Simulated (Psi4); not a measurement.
AlPNH$_{4}$OF: single-point calculation

- system: AlPNH$_{4}$OF, SMILES [NH2][Al]([F])[PH]O
- method: B3LYP/cc-pVTZ, RKS (Psi4 1.11)

The geometry comes from this level: PBE0-D4/def2-TZVP.

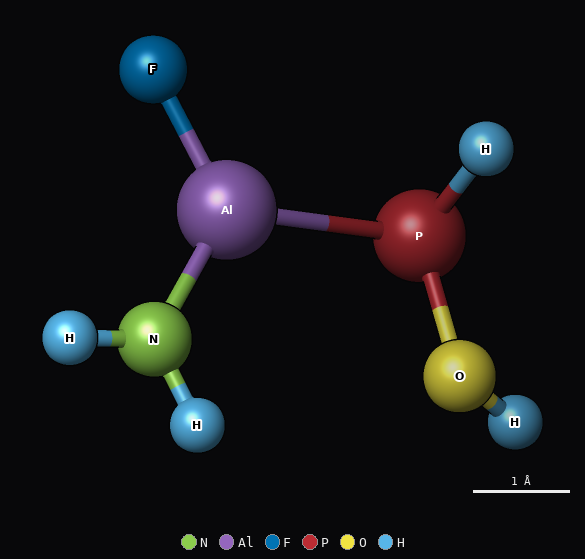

*The structure as given in the input (ball-and-stick view, seen at a tilt). Sticks mark near contacts.*

### The input (alfh4nop.inp)
```
memory 1600 mb

molecule mol {
  0 1
  N      2.81418014     1.89841886    -0.35111111
  Al     1.66749433    -1.08262410     0.53894989
  F      3.60049519    -3.16982660     1.82547544
  P     -2.49954075    -2.26030142    -0.29933262
  O     -3.57139340     0.66348284    -0.89100587
  H      1.68922618     3.25543119    -1.06939601
  H      4.59524702     2.53015431    -0.13681617
  H     -3.10519797    -2.47591917     2.32493005
  H     -5.02308101     0.55368975    -1.97400791
  units bohr
  symmetry c1
}

set {
  basis                cc-pVTZ
  reference            rks
  puream               true
  scf_type             df
  dft_radial_points    99
  dft_spherical_points 590
  d_convergence        1e-05
  e_convergence        1e-05
}

e, wfn = energy("b3lyp", return_wfn=True)
```

Hardware: 1 thread of Intel Xeon @ 2.90GHz (Ice Lake), 16 GiB of memory available, shared host.

Command:
```bash
psi4 -n 1 alfh4nop.inp alfh4nop.out
```

### What the program printed
```
Psi4 1.11 release

   => Loading Basis Set <=

    Name: CC-PVTZ
    Role: ORBITAL
    Keyword: BASIS

         ---------------------------------------------------------
                                   SCF
                              RKS Reference
                        1 Threads,   1525 MiB Core
         ---------------------------------------------------------

  ==> Geometry <==

    Molecular point group: c1
    Full point group: C1

    Geometry (in Bohr), charge = 0, multiplicity = 1:

       Center              X                  Y                   Z               Mass
    ------------   -----------------  -----------------  -----------------  -----------------
         N            2.666411119737     2.964824667418    -0.530608683828    14.003074004430
         AL           1.519725309737    -0.016218292582     0.359452316172    26.981538530000
         F            3.452726169737    -2.103420792582     1.645977866172    18.998403162730
         P           -2.647309770263    -1.193895612582    -0.478830193828    30.973761998420
         O           -3.719162420263     1.729888647418    -1.070503443828    15.994914619570
         H            1.541457159737     4.321836997418    -1.248893583828     1.007825032230
         H            4.447477999737     3.596560117418    -0.316313743828     1.007825032230
         H           -3.252966990263    -1.409513362582     2.145432476172     1.007825032230
         H           -5.170850030263     1.620095557418    -2.153505483828     1.007825032230

  Running in c1 symmetry.

  Rotational constants: A =      0.15947  B =      0.06338  C =      0.04603 [cm^-1]
  Rotational constants: A =   4780.81218  B =   1900.20668  C =   1379.81083 [MHz]
  Nuclear repulsion =  276.151258116467432

  Charge       = 0
  Multiplicity = 1
  Electrons    = 56
  Nalpha       = 28
  Nbeta        = 28

  ==> Algorithm <==

  SCF Algorithm Type is DF.
  DIIS enabled.
  MOM disabled.
  Fractional occupation disabled.
  Guess Type is SAD.
  Energy threshold   = 1.00e-05
  Density threshold  = 1.00e-05
  Integral threshold = 1.00e-12

  ==> Primary Basis <==

  Basis Set: CC-PVTZ
    Blend: CC-PVTZ
    Number of shells: 78
    Number of basis functions: 214
    Number of Cartesian functions: 243
    Spherical Harmonics?: true
    Max angular momentum: 3

  ==> DFT Potential <==

   => LibXC <=

    Version 7.1.2

   => Composite Functional: B3LYP <=

    B3LYP Hyb-GGA Exchange-Correlation Functional

    Deriv               =              1
    GGA                 =           TRUE
    Meta                =          FALSE

    Exchange Hybrid     =           TRUE
    MP2 Hybrid          =          FALSE

   => Exchange Functionals <=

    0.0800   Slater exchange
    0.7200         Becke 88

   => Exact (HF) Exchange <=

    0.2000               HF

   => Correlation Functionals <=

    0.1900   Vosko, Wilk & Nusair (VWN5_RPA)
    0.8100   Lee, Yang & Parr

   => LibXC Density Thresholds  <==

    XC_HYB_GGA_XC_B3LYP:  1.00E-15

   => Molecular Quadrature <=

    Radial Scheme          =       TREUTLER
    Pruning Scheme         =           NONE
    Nuclear Scheme         =       TREUTLER

    Blocking Scheme        =         OCTREE
    BS radius alpha        =              1
    Pruning alpha          =              1
    Radial Points          =             99
    Spherical Points       =            590
    Total Points           =         500800
    Total Blocks           =           3546
    Max Points             =            256
    Max Functions          =            198
    Weights Tolerance      =       1.00E-15

   => Loading Basis Set <=

    Name: (CC-PVTZ AUX)
    Role: JKFIT
    Keyword: DF_BASIS_SCF

  ==> Integral Setup <==

  DFHelper Memory: AOs need 0.198 GiB; user supplied 0.198 GiB.
  SCF_SUBTYPE=INCORE selected. In-core MEM_DF algorithm will be used.
  Using in-core AOs.

  ==> MemDFJK: Density-Fitted J/K Matrices <==

    J tasked:                   Yes
    K tasked:                   Yes
    wK tasked:                   No
    Memory [MiB]:               202
    Algorithm:                 Core
    Schwarz Cutoff:           1E-12
    Mask sparsity (%):       9.0925
    Fitting Condition:        1E-10

   => Auxiliary Basis Set <=

  Basis Set: (CC-PVTZ AUX)
    Blend: CC-PVTZ-JKFIT
    Number of shells: 189
    Number of basis functions: 599
    Number of Cartesian functions: 718
    Spherical Harmonics?: true
    Max angular momentum: 4

  Cached 33.3% of DFT collocation blocks in 0.672 [GiB].

  Minimum eigenvalue in the overlap matrix is 1.4298089483E-03.
  Reciprocal condition number of the overlap matrix is 2.3450189907E-04.
    Using symmetric orthogonalization.

  ==> Pre-Iterations <==

  SCF Guess: Superposition of Atomic Densities via on-the-fly atomic UHF (no occupation information).

   -------------------------
    Irrep   Nso     Nmo
   -------------------------
     A        214     214
   -------------------------
    Total     214     214
   -------------------------

  ==> Iterations <==

                           Total Energy        Delta E     RMS |[F,P]|

   @DF-RKS iter SAD:  -815.42154804748770   -8.15422e+02   0.00000e+00
   @DF-RKS iter   1:  -815.73967061495296   -3.18123e-01   5.78655e-03 DIIS/ADIIS
   @DF-RKS iter   2:  -814.38092286198389    1.35875e+00   9.36307e-03 DIIS/ADIIS
   @DF-RKS iter   3:  -816.27073827181505   -1.88982e+00   1.10289e-03 DIIS/ADIIS
   @DF-RKS iter   4:  -816.29553090622767   -2.47926e-02   6.41181e-04 DIIS/ADIIS
   @DF-RKS iter   5:  -816.30150940500664   -5.97850e-03   2.19142e-04 DIIS/ADIIS
   @DF-RKS iter   6:  -816.30216853303932   -6.59128e-04   3.95695e-05 DIIS
   @DF-RKS iter   7:  -816.30219495396921   -2.64209e-05   1.15085e-05 DIIS
   @DF-RKS iter   8:  -816.30219760044201   -2.64647e-06   4.67465e-06 DIIS
  Energy and wave function converged.

  ==> Post-Iterations <==

   Electrons on quadrature grid:
      Ntotal   =   55.9999990787 ; deviation = -9.213e-07

    Orbital Energies [Eh]
    ---------------------

    Doubly Occupied:

       1A    -77.107375     2A    -56.049910     3A    -24.637659
       4A    -19.147216     5A    -14.291117     6A     -6.567871
       7A     -4.732055     8A     -4.728102     9A     -4.725522
      10A     -4.137403    11A     -2.693778    12A     -2.689493
      13A     -2.687361    14A     -1.138479    15A     -1.026771
      16A     -0.832034    17A     -0.629970    18A     -0.490801
      19A     -0.483232    20A     -0.464492    21A     -0.416212
      22A     -0.413401    23A     -0.404053    24A     -0.400323
      25A     -0.377380    26A     -0.292687    27A     -0.270875
      28A     -0.244480

    Virtual:

      29A     -0.032794    30A     -0.013256    31A     -0.007564
      32A      0.037980    33A      0.055442    34A      0.069050
      35A      0.088685    36A      0.102120    37A      0.132995
      38A      0.150140    39A      0.182864    40A      0.193231
      41A      0.207294    42A      0.209249    43A      0.220939
      44A      0.241441    45A      0.269760    46A      0.294443
      47A      0.323875    48A      0.346568    49A      0.379558
      50A      0.391900    51A      0.395065    52A      0.421691
      53A      0.438645    54A      0.458421    55A      0.484804
      56A      0.505468    57A      0.517090    58A      0.532646
      59A      0.552847    60A      0.595426    61A      0.626730
      62A      0.629896    63A      0.634963    64A      0.650455
      65A      0.671877    66A      0.676768    67A      0.682597
      68A      0.704522    69A      0.715102    70A      0.752457
      71A      0.757726    72A      0.792761    73A      0.823196
      74A      0.834984    75A      0.869586    76A      0.884391
      77A      0.888729    78A      0.904004    79A      0.931900
      80A      0.941695    81A      0.964659    82A      0.980602
      83A      1.025836    84A      1.034142    85A      1.079932
      86A      1.097679    87A      1.117435    88A      1.156271
      89A      1.176328    90A      1.202387    91A      1.213103
      92A      1.294688    93A      1.339344    94A      1.341672
      95A      1.369762    96A      1.376032    97A      1.404020
      98A      1.444855    99A      1.453081   100A      1.470019
     101A      1.517471   102A      1.531788   103A      1.556472
     104A      1.596492   105A      1.643463   106A      1.663647
     107A      1.694007   108A      1.704432   109A      1.750914
     110A      1.811089   111A      1.829078   112A      1.862960
     113A      1.938223   114A      2.017448   115A      2.044374
     116A      2.070781   117A      2.094206   118A      2.114072
     119A      2.142386   120A      2.171474   121A      2.195825
     122A      2.222825   123A      2.331115   124A      2.399630
     125A      2.481556   126A      2.527105   127A      2.589667
     128A      2.631186   129A      2.718269   130A      2.725942
     131A      2.806252   132A      2.915750   133A      2.931510
     134A      3.115066   135A      3.167717   136A      3.177496
     137A      3.220074   138A      3.244755   139A      3.266883
     140A      3.282210   141A      3.315151   142A      3.326302
     143A      3.435543   144A      3.464209   145A      3.516737
     146A      3.530289   147A      3.556793   148A      3.635328
     149A      3.674208   150A      3.692186   151A      3.715826
     152A      3.728169   153A      3.745010   154A      3.837338
     155A      3.902397   156A      3.907573   157A      3.937484
     158A      3.974639   159A      4.017854   160A      4.069031
     161A      4.084218   162A      4.097965   163A      4.129678
     164A      4.166978   165A      4.183730   166A      4.219210
     167A      4.333713   168A      4.404225   169A      4.412258
     170A      4.544172   171A      4.545765   172A      4.666458
     173A      4.717207   174A      4.790001   175A      4.816890
     176A      4.903856   177A      4.974558   178A      5.021844
     179A      5.179025   180A      5.254711   181A      5.322431
     182A      5.393527   183A      5.447391   184A      5.509112
     185A      5.553297   186A      5.648105   187A      5.658562
     188A      5.707565   189A      5.886429   190A      6.075538
     191A      6.395802   192A      6.525166   193A      6.536881
     194A      6.559250   195A      6.648519   196A      6.673496
     197A      6.880534   198A      6.891751   199A      6.896229
     200A      6.896242   201A      6.900752   202A      6.910206
     203A      6.924119   204A      6.929887   205A      6.992407
     206A      7.239487   207A      8.338285   208A      8.367943
     209A      8.542687   210A      8.640400   211A      8.686587
     212A     11.185665   213A     11.331772   214A     11.903675

    Final Occupation by Irrep:
              A
    DOCC [    28 ]
    NA   [    28 ]
    NB   [    28 ]

  @DF-RKS Final Energy:  -816.30219760044201

   => Energetics <=

    Nuclear Repulsion Energy =            276.1512581164674316
    One-Electron Energy =               -1680.6417484573714773
    Two-Electron Energy =                 644.3173446595372980
    DFT Exchange-Correlation Energy =     -56.1290519190753301
    Empirical Dispersion Energy =           0.0000000000000000
    VV10 Nonlocal Energy =                  0.0000000000000000
    Total Energy =                       -816.3021976004420139

Computation Completed

Properties will be evaluated at   0.000000,   0.000000,   0.000000 [a0]

Properties computed using the SCF density matrix

 Multipole Moments:

 ------------------------------------------------------------------------------------
     Multipole            Electronic (a.u.)      Nuclear  (a.u.)        Total (a.u.)
 ------------------------------------------------------------------------------------

 L = 1.  Multiply by 2.5417464519 to convert [e a0] to [Debye]
 Dipole X            :          1.9930757           -2.4019854           -0.4089096
 Dipole Y            :         -4.9858295            5.6718020            0.6859726
 Dipole Z            :          1.1232758           -1.5473407           -0.4240648
 Magnitude           :                                                    0.9042104

 ------------------------------------------------------------------------------------

	total time  =         31 seconds =       0.52 minutes

    Psi4 run time: 0:00:31.46
```

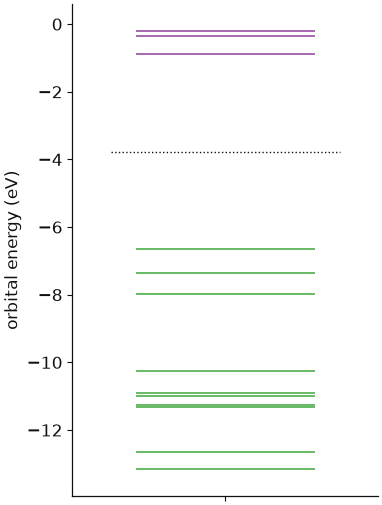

*Orbital energies near the frontier; the dotted line parts filled from empty levels, and levels within 0.02 eV of each other stand side by side.*

Highest filled −6.65 eV, lowest empty −0.89 eV, 5.76 eV apart.

### Key numbers

```json
{"quantity": "outcome", "value": "converged"}
{"quantity": "total energy", "value": "−816.302198 hartree"}
{"quantity": "basis functions", "value": "214"}
{"quantity": "HOMO", "value": "−6.65 eV"}
{"quantity": "LUMO", "value": "−0.89 eV"}
{"quantity": "dipole moment", "value": "2.30 D"}
{"quantity": "wall time", "value": "33 s"}
{"quantity": "peak memory", "value": "1.2 GiB"}
```
